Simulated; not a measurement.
# Simulated STM of Fe(110)-(rectangular two-atom cell)-Na surface alloy, part 3 of 4

Wanted: filled- and empty-state images of Fe(110)-(rectangular two-atom cell)-Na surface alloy.

Plane-wave DFT, LDA, built-in PAW (the session's first sound run).

So far, work function, upper face (eV): step 2 (relaxing the slab) 2.99; step 3 (images and spectra) 3.00.

## Step 4: Another functional: hamiltonian.xc = "rpbe"

This step: plane-wave DFT, RPBE, built-in PAW; Tersoff-Hamann images, but for the change named below.

The geometry is kept and the functional is RPBE; other changes against the main runs: but for the change named below files.

Input file input.yaml:

```yaml
crystal:
  lattice:
    - [4.058792924, 0.0, 0.0]
    - [0.0, 2.87, 0.0]
    - [0.0, 0.0, 23.932189386]
  atoms:
    - { symbol: Fe, position: [0.0, 0.0, 0.3551701795], spin: 2.5 }
    - { symbol: Fe, position: [0.5, 0.5, 0.3551701795], spin: 2.5 }
    - { symbol: Fe, position: [0.0, 0.5, 0.4399679566], spin: 2.5 }
    - { symbol: Fe, position: [0.5, 0.0, 0.4399679566], spin: 2.5 }
    - { symbol: Fe, position: [0.0, 0.0, 0.5150693016], spin: 2.5 }
    - { symbol: Fe, position: [0.5, 0.5, 0.5250684876], spin: 2.5 }
    - { symbol: Fe, position: [0.0, 0.5, 0.584891824], spin: 2.5 }
    - { symbol: Na, position: [0.5, 0.0, 0.6473336568] }
magnetization:
  spin_polarized: true
kpoints:
  mp_grid: { grid: [16, 20, 1] }
hamiltonian:
  xc: rpbe
scf:
  occupations: { method: fermi_dirac, width: 0.05 }
  convergence: { dr2_threshold: 1.0e-09 }
  n_extra_bands: 18
efield:
  axis: 3
  dipole_correction: true
  ramp_position: 0.97
  ramp_width: 0.06
output:
  band_densities: [{ e_range: [-0.4, 0] }, { e_range: [0, 0.4] }]
  write_potential: true
  write_density: true
  volumetric_format: npy
```

Run with:

```
$ dft run input.yaml --threads 4 --pin off --max-ram 12288MiB --backend cpu --events-out ev --progress --plain --runs-dir out
```

Numbers of over 12 decimals in the logs are rounded to 6 here.

Output:

```text
[...]
Crystal: 8 atoms, lattice volume = 278.780 Å³
Basis set: ecut = 420 eV, 5463 PW (Γ)
Bands: 79, of which v1, the nominal top of the filled ones, is band 61 counted from 1 (60 counted from 0)
Symmetry: 4 space group operations
k-points: 99 of 320
[...]
Starting moments: Σ|m| = 17.5 μB on 7 of 8 sites
[...]
SCF iter   1: F=—  HF=-32879.952001 eV  |F-HF|=—  |Δ(HF+E_count)|=         —  Δρ=4.15e-2 (↑2.59e-2 ↓4.15e-2)  dr2=2.32e1  dr2_m=2.14e0  M=17.449 μB ∫|m|=17.611 μB  β_m=1.00  ethr=3.10e-3  p=-0.000 e·Å  D=-2.46e-6 V/Å  ΔV_dip=0.00 eV  dr2_dipole=1.03e0  V_vac-E_F(+/−)=7.25/7.25 eV  ⟨swp⟩=10.0  Hψ=78912  notcnv=0  defer=81
[...]
SCF iter  17: F=-32882.253807 eV  HF=-32882.253807 eV  |F-HF|=4.58e-10  |Δ(HF+E_count)|=  4.37e-11  Δρ=1.75e-7 (↑1.32e-7 ↓1.75e-7)  dr2=4.31e-10  dr2_m=5.85e-12  M=17.401 μB ∫|m|=18.272 μB  ethr=1.00e-12  p=0.112 e·Å  D=7.29e-2 V/Å  ΔV_dip=-1.74 eV  dr2_dipole=8.64e-11  V_vac-E_F(+/−)=2.80/4.55 eV  ⟨swp⟩=10.8  Hψ=65091  notcnv=0
SCF 1 converged in 17 iterations: F = -32882.253807 eV  dr2 = 4.31e-10
[...]
SCF converged after 17 iterations
Magnetization: 17.4014 μB (69.2007 up, 51.7993 down)
Absolute magnetization: 18.2741 μB (∫|ρ↑−ρ↓|, with the PAW one-centre terms)
[...]
Per-site moments (μB) at R_I (Å): [(2.727405, 1.025266), (2.720077, 1.025266), (2.324529, 0.948719), (2.512881, 1.025266), (1.949015, 0.908576), (2.715507, 1.024481), (2.370859, 0.908576), (-0.00550911, 1.183875)]
Free energy (F): -32882.253807 eV
[...]
Internal energy: -32882.197914 eV  (E = F + TS)
E sigma→0 (E₀):  -32882.225861 eV
Entropy (-TS):   -0.055894 eV (-6.987 meV/atom)
Fermi energy:    3.459528 eV
Dipole field:    D = 0.072905 V/Å  (p = 0.112319 e·Å, saw-weighted, corrected)
Work function:   Φ+ = 2.8048 eV   Φ− = 4.5496 eV
[...]
--- Band table (eV; the first three rows and the last of 198) ---
  k-point 0 ↑: bands = [... 57 lower, 2.0851, 2.1886, 2.2336, 2.2339, 2.2933, 2.3238, 2.5676, 2.8578, ... 14 higher]
  k-point 1 ↑: bands = [... 57 lower, 2.0961, 2.1777, 2.2193, 2.2429, 2.2637, 2.3258, 2.5801, 2.7265, ... 14 higher]
  k-point 2 ↑: bands = [... 57 lower, 2.1269, 2.1447, 2.2127, 2.2295, 2.2464, 2.3311, 2.6114, 2.6549, ... 14 higher]
  k-point 98 ↓: bands = [... 57 lower, 5.0723, 5.1092, 5.1293, 5.1481, 5.3501, 5.4583, 5.5180, 5.5272, ... 14 higher]
--- Band densities, each state counted as filled ---
  window                                       electrons  max residual (eV)  cut levels
  e_range: [-0.4, 0]                 1.621875 + 2.090625             4.1e-6           0
  e_range: [0, 0.4]                  0.721875 + 1.821875             8.4e-6           0
```

The job ended after 5.7 min (4 threads of Arm Neoverse V1, shared host; peak memory 4 GiB).

Numbers from this step:

```
energy at zero smearing        : -32882.2259 eV
total moment                   : 17.40 μB
site moments                   : 2.727, 2.720, 2.325, 2.513, 1.949, 2.716, 2.371, -0.005509 μB
work function, upper face      : 2.805 eV
work function, lower face      : 4.550 eV
dipole along the normal        : 0.1123 e·Å
decay constant at -0.4 V       : 0.8542 Å⁻¹
decay constant at +0.4 V       : 0.8171 Å⁻¹
step between the vacuum levels : -1.745 eV
```

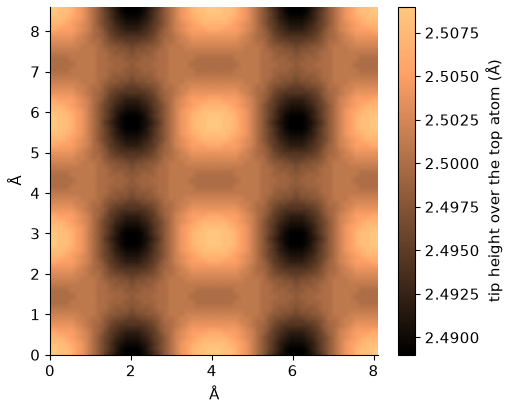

Tip height over the top atom over a1 and a2. Constant current at the density 8.856e-04 e/Å^3, sample bias -0.4 V. The cell is repeated, with its origin at the lower left corner.

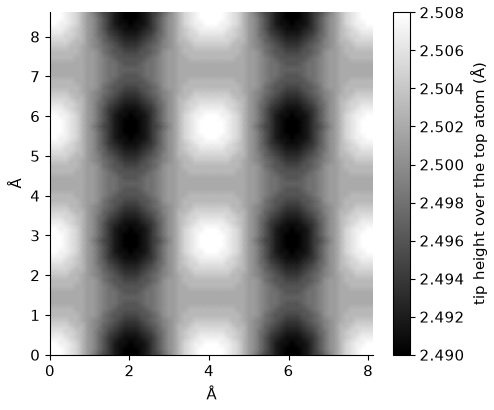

Tip height over the top atom over a1 and a2. Constant current at the density 8.448e-04 e/Å^3, sample bias -0.4 V, tip polarisation 0.4 along the up spin. The cell is repeated, with its origin at the lower left corner.

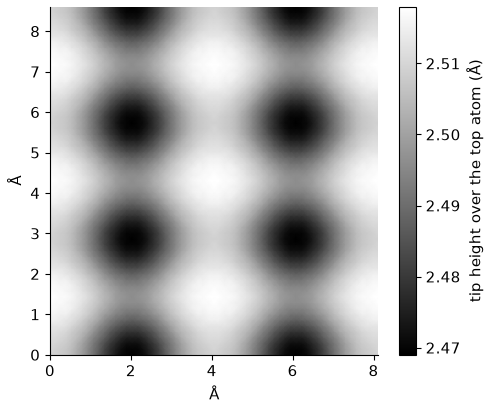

Tip height over the top atom over a1 and a2. Constant current at the density 6.246e-04 e/Å^3, sample bias +0.4 V. The cell is repeated, with its origin at the lower left corner.

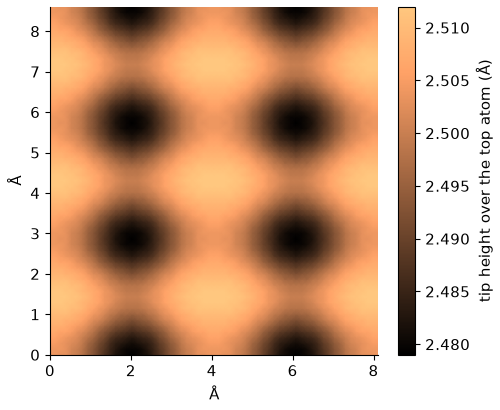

Tip height over the top atom over a1 and a2. Constant current at the density 5.820e-04 e/Å^3, sample bias +0.4 V, tip polarisation 0.4 along the up spin. The cell is repeated, with its origin at the lower left corner.

Site moment by atom:

| atom | site moment (μB) |
| --- | --- |
| Fe1 | 2.73 |
| Fe2 | 2.72 |
| Fe3 | 2.32 |
| Fe4 | 2.51 |
| Fe5 | 1.95 |
| Fe6 | 2.72 |
| Fe7 | 2.37 |
| Na8 | -0.01 |

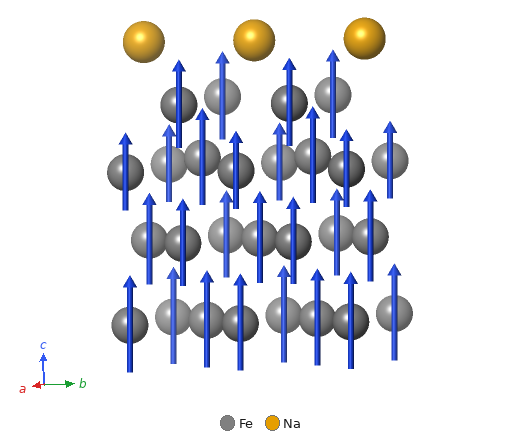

Site moment as arrows, the longest 2.73 μB. Up and down stand for the sign. Arrows give size and sign along the axis of quantisation, drawn up and down the page. 1×2×1 cells are drawn. Some periodic images of atoms are drawn too.

The work function comes to 2.80 eV, -0.19 eV from the first level.

## Step 5: Another functional: hamiltonian.xc = "r2scan"

This step: plane-wave DFT, r2SCAN, built-in PAW; Tersoff-Hamann images, but for the change named below.

The geometry is kept and the functional is r2SCAN; other changes against the main runs: but for the change named below files and cutoff 420 → 500.

Changes to input.yaml since step 4:

```diff
@@ -19,3 +19,3 @@
 hamiltonian:
-  xc: rpbe
+  xc: r2scan
 scf:
```

Output:

```text
[...]
Crystal: 8 atoms, lattice volume = 278.780 Å³
Basis set: ecut = 500 eV, 7107 PW (Γ), exchange–correlation on 120×96×720 points (64 copies of the dense FFT grid, shifted against one another)
Bands: 79, of which v1, the nominal top of the filled ones, is band 61 counted from 1 (60 counted from 0)
Symmetry: 4 space group operations
k-points: 99 of 320
[...]
Starting moments: Σ|m| = 17.5 μB on 7 of 8 sites
[...]
SCF iter   1: F=—  HF=-32881.431792 eV  |F-HF|=—  |Δ(HF+E_count)|=         —  Δρ=4.60e-2 (↑2.08e-2 ↓4.60e-2)  dr2=2.16e1  dr2_τ=7.48e-2  dr2_m=2.38e0  M=18.351 μB ∫|m|=18.619 μB  β_m=1.00  ethr=3.10e-3  p=-0.000 e·Å  D=-4.53e-8 V/Å  ΔV_dip=0.00 eV  dr2_dipole=1.19e0  V_vac-E_F(+/−)=7.53/7.53 eV  ⟨swp⟩=10.2  Hψ=81141  notcnv=0  defer=70
[...]
SCF iter  26: F=-32885.805450 eV  HF=-32885.805450 eV  |F-HF|=1.02e-10  |Δ(HF+E_count)|=  8.73e-11  Δρ=8.57e-8 (↑3.78e-8 ↓8.57e-8)  dr2=9.40e-11  dr2_τ=2.50e-13  dr2_m=5.34e-12  M=19.025 μB ∫|m|=20.986 μB  ethr=1.00e-12  p=0.123 e·Å  D=7.99e-2 V/Å  ΔV_dip=-1.91 eV  dr2_dipole=1.63e-12  V_vac-E_F(+/−)=2.98/4.89 eV  ⟨swp⟩=4.0  Hψ=40588  notcnv=0
SCF 1 converged in 26 iterations: F = -32885.805450 eV  dr2 = 9.40e-11
[...]
this state was not tested for a lower state beside it, because the mixer in use, unlike msr1, does not test its closes by its own steps (another_mixer; see scf.mixing.algorithm and scf.lower_state_search)
[...]
SCF converged after 26 iterations
[...]
Magnetization: 19.0249 μB (70.0124 up, 50.9876 down)
Absolute magnetization: 20.9916 μB (∫|ρ↑−ρ↓|, with the PAW one-centre terms)
[...]
Per-site moments (μB) at R_I (Å): [(2.979244, 1.025266), (2.956350, 1.025266), (2.706539, 0.948719), (2.795460, 1.025266), (2.479848, 0.908576), (2.958714, 1.024481), (2.677644, 0.908576), (-0.011545, 1.183875)]
Free energy (F): -32885.805450 eV
[...]
Internal energy: -32885.762011 eV  (E = F + TS)
E sigma→0 (E₀):  -32885.783730 eV
Entropy (-TS):   -0.043438 eV (-5.430 meV/atom)
Fermi energy:    3.263687 eV
Dipole field:    D = 0.079911 V/Å  (p = 0.123113 e·Å, saw-weighted, corrected)
Work function:   Φ+ = 2.9762 eV   Φ− = 4.8886 eV
[...]
--- Band table (eV; the first three rows and the last of 198) ---
  k-point 0 ↑: bands = [... 57 lower, 1.1513, 1.2096, 1.3293, 1.3653, 1.3742, 1.4010, 1.8024, 1.9844, ... 14 higher]
  k-point 1 ↑: bands = [... 57 lower, 1.1427, 1.2074, 1.3122, 1.3640, 1.3712, 1.4082, 1.8075, 1.8898, ... 14 higher]
  k-point 2 ↑: bands = [... 57 lower, 1.1168, 1.2068, 1.3053, 1.3530, 1.3588, 1.4184, 1.7843, 1.8305, ... 14 higher]
  k-point 98 ↓: bands = [... 57 lower, 5.5182, 5.5761, 5.5783, 5.5924, 5.7299, 5.8902, 6.0445, 6.0525, ... 14 higher]
--- Band densities, each state counted as filled ---
  window                                       electrons  max residual (eV)  cut levels
  e_range: [-0.4, 0]                 0.690625 + 2.325000             4.3e-6           0
  e_range: [0, 0.4]                  0.418750 + 1.362500             1.5e-5           0
```

Elapsed: 16 min, on 4 threads; peak memory 5.4 GiB.

Numbers from this step:

* energy at zero smearing: -32885.7837 eV
* total moment: 19.02 μB
* site moments: 2.979, 2.956, 2.707, 2.795, 2.480, 2.959, 2.678, -0.01154 μB
* work function, upper face: 2.976 eV
* work function, lower face: 4.889 eV
* dipole along the normal: 0.1231 e·Å
* decay constant at -0.4 V: 0.9393 Å⁻¹
* decay constant at +0.4 V: 0.9250 Å⁻¹
* step between the vacuum levels: -1.912 eV

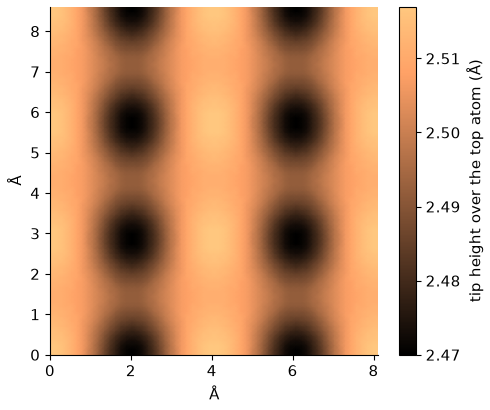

Tip height over the top atom over a1 and a2. Constant current at the density 7.863e-04 e/Å^3, sample bias -0.4 V. The cell is repeated, with its origin at the lower left corner.

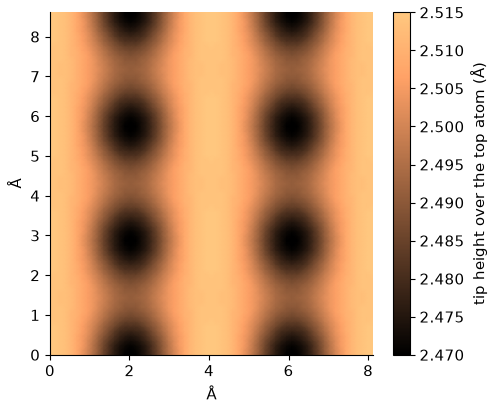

Tip height over the top atom over a1 and a2. Constant current at the density 5.981e-04 e/Å^3, sample bias -0.4 V, tip polarisation 0.4 along the up spin. The cell is repeated, with its origin at the lower left corner.

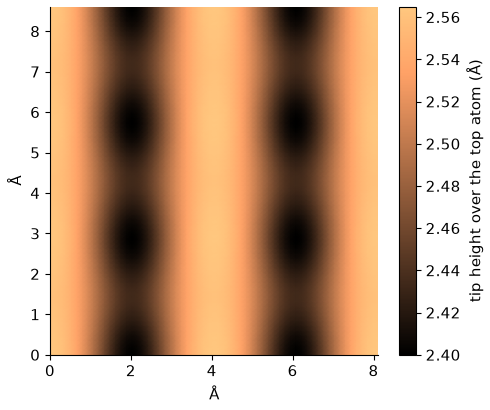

Tip height over the top atom over a1 and a2. Constant current at the density 5.113e-04 e/Å^3, sample bias +0.4 V. The cell is repeated, with its origin at the lower left corner.

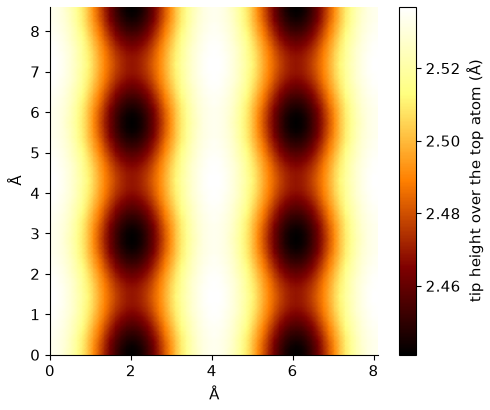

Tip height over the top atom over a1 and a2. Constant current at the density 5.093e-04 e/Å^3, sample bias +0.4 V, tip polarisation 0.4 along the up spin. The cell is repeated, with its origin at the lower left corner.

Site moment by atom:

| atom | site moment (μB) |
| --- | --- |
| Fe1 | 2.98 |
| Fe2 | 2.96 |
| Fe3 | 2.71 |
| Fe4 | 2.80 |
| Fe5 | 2.48 |
| Fe6 | 2.96 |
| Fe7 | 2.68 |
| Na8 | -0.01 |

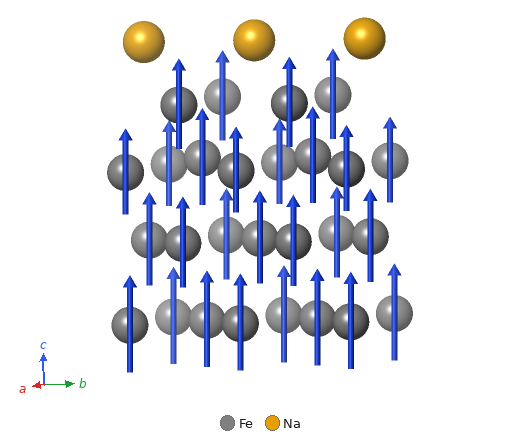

Site moment as arrows, the longest 2.98 μB. Up and down stand for the sign. Arrows give size and sign along the axis of quantisation, drawn up and down the page. 1×2×1 cells are drawn. Some periodic images of atoms are drawn too.

The work function comes to 2.98 eV, -0.02 eV from the first level.

## Step 6: A changed input

This step: plane-wave DFT, LDA, built-in PAW; Tersoff-Hamann images.

A run with a changed input: it repeats the earlier run that gave the images with kpoints.mp_grid.grid from [16, 20, 1] to [4, 5, 1]; its output block differs too.

Changes to input.yaml since step 5:

```diff
@@ -17,5 +17,5 @@
 kpoints:
-  mp_grid: { grid: [16, 20, 1] }
+  mp_grid: { grid: [4, 5, 1] }
 hamiltonian:
-  xc: r2scan
+  xc: lda
 scf:
```

Output:

```text
[...]
Crystal: 8 atoms, lattice volume = 278.780 Å³
Basis set: ecut = 420 eV, 5463 PW (Γ)
Bands: 79, of which v1, the nominal top of the filled ones, is band 61 counted from 1 (60 counted from 0)
Symmetry: 4 space group operations
k-points: 9 of 20
[...]
Starting moments: Σ|m| = 17.5 μB on 7 of 8 sites
[...]
SCF iter   1: F=—  HF=-32400.152880 eV  |F-HF|=—  |Δ(HF+E_count)|=         —  Δρ=3.77e-2 (↑3.34e-2 ↓3.77e-2)  dr2=2.36e1  dr2_m=1.64e0  M=15.982 μB ∫|m|=16.074 μB  β_m=1.00  ethr=3.10e-3  p=-0.000 e·Å  D=-2.46e-6 V/Å  ΔV_dip=0.00 eV  dr2_dipole=1.28e0  V_vac-E_F(+/−)=7.70/7.70 eV  ⟨swp⟩=9.5  Hψ=7104  notcnv=0  defer=6
[...]
SCF iter  19: F=-32401.157766 eV  HF=-32401.157766 eV  |F-HF|=1.02e-10  |Δ(HF+E_count)|=  5.09e-11  Δρ=2.10e-8 (↑2.10e-8 ↓1.66e-8)  dr2=6.43e-12  dr2_m=3.73e-13  M=17.292 μB ∫|m|=17.663 μB  ethr=1.00e-12  p=0.140 e·Å  D=9.11e-2 V/Å  ΔV_dip=-2.18 eV  dr2_dipole=1.91e-13  V_vac-E_F(+/−)=2.98/5.16 eV  ⟨swp⟩=1.2  Hψ=2982  notcnv=0
SCF 1 converged in 19 iterations: F = -32401.157766 eV  dr2 = 6.43e-12
[...]
SCF converged after 19 iterations
[...]
Magnetization: 17.2920 μB (69.1460 up, 51.8540 down)
Absolute magnetization: 17.6636 μB (∫|ρ↑−ρ↓|, with the PAW one-centre terms)
[...]
Per-site moments (μB) at R_I (Å): [(2.651235, 1.025266), (2.650242, 1.025266), (2.255700, 0.948719), (2.434270, 1.025266), (1.884381, 0.908576), (2.603570, 1.024481), (2.344916, 0.908576), (0.00324531, 1.183875)]
Free energy (F): -32401.157766 eV
[...]
Internal energy: -32401.082496 eV  (E = F + TS)
E sigma→0 (E₀):  -32401.120131 eV
Entropy (-TS):   -0.075270 eV (-9.409 meV/atom)
Fermi energy:    3.002690 eV
Dipole field:    D = 0.091115 V/Å  (p = 0.140375 e·Å, saw-weighted, corrected)
Work function:   Φ+ = 2.9762 eV   Φ− = 5.1568 eV
[...]
--- Band table (eV; the first three rows and the last of 18) ---
  k-point 0 ↑: bands = [... 57 lower, 1.8106, 1.9498, 1.9603, 1.9672, 1.9860, 2.0864, 2.2512, 2.5291, ... 14 higher]
  k-point 1 ↑: bands = [... 57 lower, 1.7780, 1.9001, 1.9249, 1.9641, 2.0153, 2.0832, 2.2756, 2.3016, ... 14 higher]
  k-point 2 ↑: bands = [... 57 lower, 1.6091, 1.8908, 1.9411, 2.0242, 2.0484, 2.1145, 2.2674, 2.3252, ... 14 higher]
  k-point 8 ↓: bands = [... 57 lower, 4.3004, 4.3231, 4.4525, 4.4647, 4.5827, 4.6522, 4.7578, 4.8425, ... 14 higher]
--- Band densities, each state counted as filled ---
  window                                       electrons  max residual (eV)  cut levels
  e_range: [-0.4, 0]                 2.500000 + 2.400000             2.3e-6           0
  e_range: [0, 0.4]                  0.650000 + 1.900000             4.4e-6           0
```

Elapsed: 40 s, on 4 threads; peak memory 0.96 GiB; 2.4 min of CPU time.

| quantity | this run | earlier run | difference |
| --- | --- | --- | --- |
| work function, upper face (eV) | 2.976 | 2.996 | -0.020 |
| work function, lower face (eV) | 5.157 | 5.066 | 0.091 |
| dipole along the normal (e·Å) | 0.1404 | 0.1332 | 0.0071 |
| total moment (μB) | 17.29 | 16.75 | 0.54 |
| decay constant at -0.4 V (Å⁻¹) | 0.9361 | 0.9069 | 0.029 |
| corrugation at -0.4 V, setpoint from 2.5 Å (Å) | 0.01167 | 0.03779 | -0.026 |
| corrugation at -0.4 V, setpoint from 2.5 Å, polarised tip (Å) | 0.01371 | 0.02877 | -0.015 |
| decay constant at +0.4 V (Å⁻¹) | 0.8561 | 0.8786 | -0.022 |
| corrugation at +0.4 V, setpoint from 2.5 Å (Å) | 0.05405 | 0.02211 | 0.032 |

What moves beyond 0.01 in its unit (for the dipole 0.5 % and 5e-5 e·Å, for corrugations under 0.1 Å a tenth of their size): total moment (+0.54 μB), dipole along the normal (+0.00713 e·Å), corrugation at +0.4 V, setpoint from 2.5 Å (+0.0319 Å), work function, lower face (+0.0908 eV) and corrugation at -0.4 V, setpoint from 2.5 Å (-0.0261 Å), among others.

The change shows in the results, which are not taken further.

(Part 3 of 4 ends here.)

[Logs are printed without paths, hosts, clocks, repeated set-up lines and the standing remarks that a program may print on its own settings, such as how far it seeks lower states.]

[Hosts, paths, dates, database ids (printed as entryN), source tags and the programs' standing remarks are cut or masked in the printed files.]
